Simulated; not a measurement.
A series of calculations on C$_{2}$H$_{5}$BrSi

### Relaxation

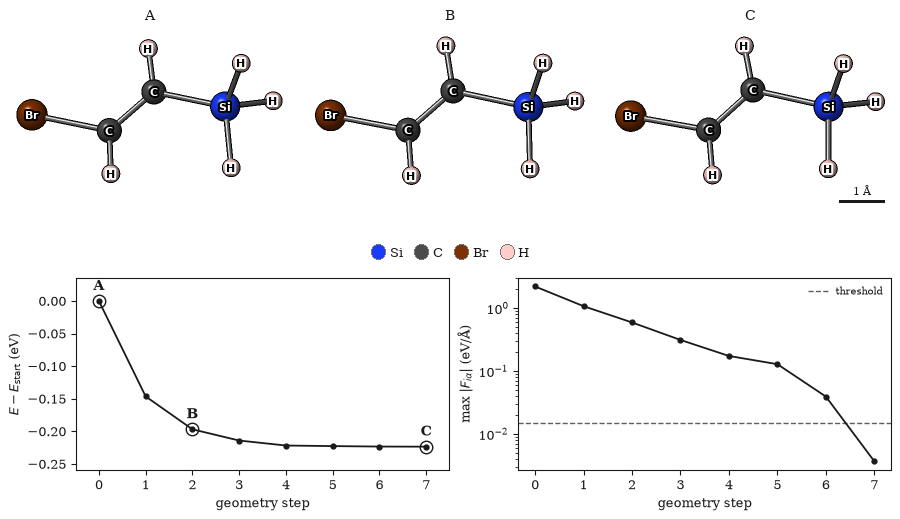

Frames of a relaxation of C$_{2}$H$_{5}$BrSi, marked on the history of the run. The picture is a ball-and-stick view, seen at a tilt.

The run was meant to prepare an end point of a later path (torsion) calculation, from a guessed geometry; whether the relaxed structure still is that end point isn't judged here.

All numbers below come from RKS B3LYP-D4/def2-SVP. Set-up: no spin polarisation; force threshold 0.015 eV/Å; at most 40 steps.

**What happens along the run?**

An H atom moves most after the best rigid fit: 0.12 Å. Largest moves by element: H 0.12 Å, Si 0.08 Å, C 0.05 Å, Br 0.05 Å. Some distances before and after: C–Si 1.774 → 1.875 Å, C–H 1.050 → 1.097 Å, Br–C 1.874 → 1.902 Å, C–H 1.071 → 1.093 Å. Bond angles that change, for instance: C–Si–H 113.8° → 108.9°, Si–C–H 115.0° → 119.5°, H–Si–H 106.2° → 109.5°. After 7 geometry steps the energy has fallen by 0.223 eV. The largest force component goes from 2.2 to 0.0037 eV/Å. Cost: 19 s on 2 threads of Intel(R) Xeon(R) Platinum 8488C (Sapphire Rapids), on a shared host, peak memory 0.25 GiB. From step 0 to 2: an H atom moves most (0.08 Å), energy −0.197 eV. From step 2 to 7: an H atom moves most (0.05 Å), energy −0.027 eV.

### Relaxation

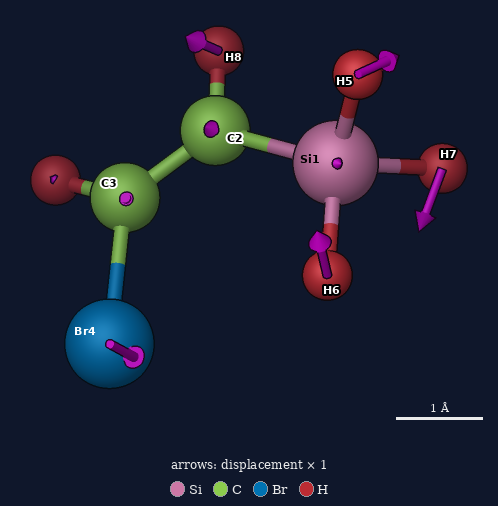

A relaxation of C₂H₅BrSi. The starting structure is drawn; purple arrows show the displacements, at their true length. The two geometries are superimposed by the best rigid fit.

The picture is a ball-and-stick view, seen at a tilt.

The run was meant to prepare an end point of a later path (torsion) calculation, from a guessed geometry; whether the relaxed structure still is that end point isn't judged here.

Level of theory: RKS B3LYP-D4/def2-SVP. Settings: no spin polarisation; force threshold 0.015 eV/Å; at most 40 steps.

Question: What happened in the run?

Answer: The Br atom moves most after the best rigid fit: 0.88 Å. Largest moves by element: Br 0.88 Å, H 0.84 Å, C 0.23 Å, Si 0.11 Å. Some distances before and after: C–Si 1.774 → 1.883 Å, Br–Si 3.407 → 3.502 Å, C–H 1.050 → 1.098 Å, Br–C 1.874 → 1.904 Å. Among the angles between lasting bonds that change: C–C–H 120.6° → 115.0°, C–Si–H 112.4° → 107.9°, Si–C–H 115.0° → 118.6°. Among other motions, groups turn about C–Si by about 60°. Over 21 accepted moves (25 points after the start) the energy falls by 0.327 eV. Largest force component: 2.5 eV/Å at the start, 0.0045 eV/Å at the end. The line search rejected the trial steps at points 7, 9, 20, 24 of the run, counted from 0. The forces were under the threshold at step 6 (counted from 0), but the run went on from there.

### Path

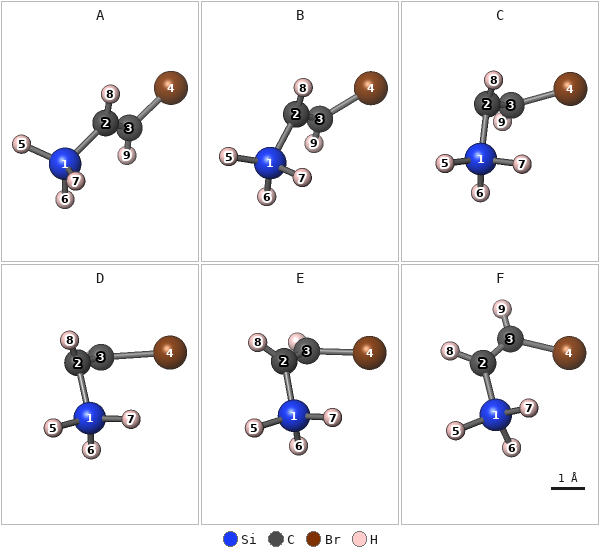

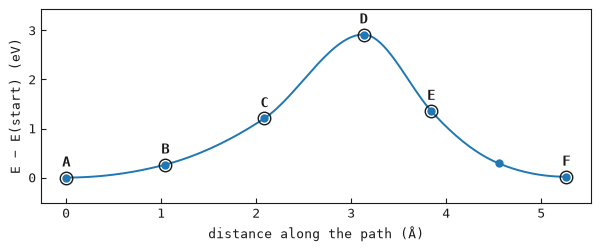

A nudged-elastic-band calculation for C$_{2}$H$_{5}$BrSi. Images are numbered from 0 (start) to 6 (end). Frames A to F are images 0, 1, 2, 3, 4, 6. Style: ball-and-stick. Shown from a free direction.

The calculation used an electronic-structure code, RKS B3LYP-D4/def2-SVP.

The input:
```yaml
crystal:
  periodic: [false, false, false]
  atoms:
    - { symbol: Si, position_ang: [-0.523669, 1.271171, -0.085656] }
    - { symbol: C, position_ang: [-0.156712, -0.495325, 0.426276] }
    - { symbol: C, position_ang: [0.773547, -1.228671, -0.189835] }
    - { symbol: Br, position_ang: [1.195784, -3.023976, 0.274831] }
    - { symbol: H, position_ang: [-0.290361, 2.203811, 1.055838] }
    - { symbol: H, position_ang: [0.37012, 1.63929, -1.22087] }
    - { symbol: H, position_ang: [-1.948407, 1.406915, -0.508907] }
    - { symbol: H, position_ang: [-0.718239, -0.945558, 1.2538] }
    - { symbol: H, position_ang: [1.386437, -0.874057, -1.022576] }
basis:
  gaussian: { orbitals: def2-SVP }
hamiltonian:
  xc: b3lyp
  dispersion: d4
neb:
  order_check: false
  images: 5
  f_tol: 0.03
  max_iterations: 60
  initial_path: idpp
  final_atoms:
    - { symbol: Si, position_ang: [-0.52207875, 1.19263503, -0.18766756] }
    - { symbol: C, position_ang: [0.18409282, -0.32079093, 0.68169956] }
    - { symbol: C, position_ang: [0.63650967, -1.43145773, 0.09512104] }
    - { symbol: Br, position_ang: [0.6489558, -1.69276925, -1.79079777] }
    - { symbol: H, position_ang: [-0.89619889, 2.18827698, 0.85746956] }
    - { symbol: H, position_ang: [0.48815947, 1.7992873, -1.10044785] }
    - { symbol: H, position_ang: [-1.73504244, 0.83352216, -0.97610251] }
    - { symbol: H, position_ang: [0.2418469, -0.31835977, 1.7783043] }
    - { symbol: H, position_ang: [1.04225541, -2.29674379, 0.62532222] }
```

Launched with:
```bash
dft run input.yaml --threads 2 --pin off --max-ram 3072MiB --backend cpu --events-out ev --progress --plain --runs-dir out
```

### Read off the barrier and say what moves.

The energy climbs by 2.92 eV to image 3 and then falls by 2.90 eV, so the end point sits at +0.02 eV. The motion is a rotation about the C2–C3 bond by about 180°, with a turn of about 60° about Si1–C2. No bond forms or breaks between the ends. Bond angles that change up to the highest image, for instance: Br4–C3–H9 111.6° → 97.5°, Si1–C2–C3 121.9° → 107.9°. The band converged in 31 iterations. The largest component of the band force went from 2.1 to 0.024 eV/Å. The climbing image converged on the top of the path. Its vibrational analysis gives one imaginary mode (1396i cm⁻¹), as a transition state must have.

The run took 4.7 min on 2 threads of Intel(R) Xeon(R) Platinum 8488C (Sapphire Rapids), with other jobs on the host, peak memory 0.26 GiB.
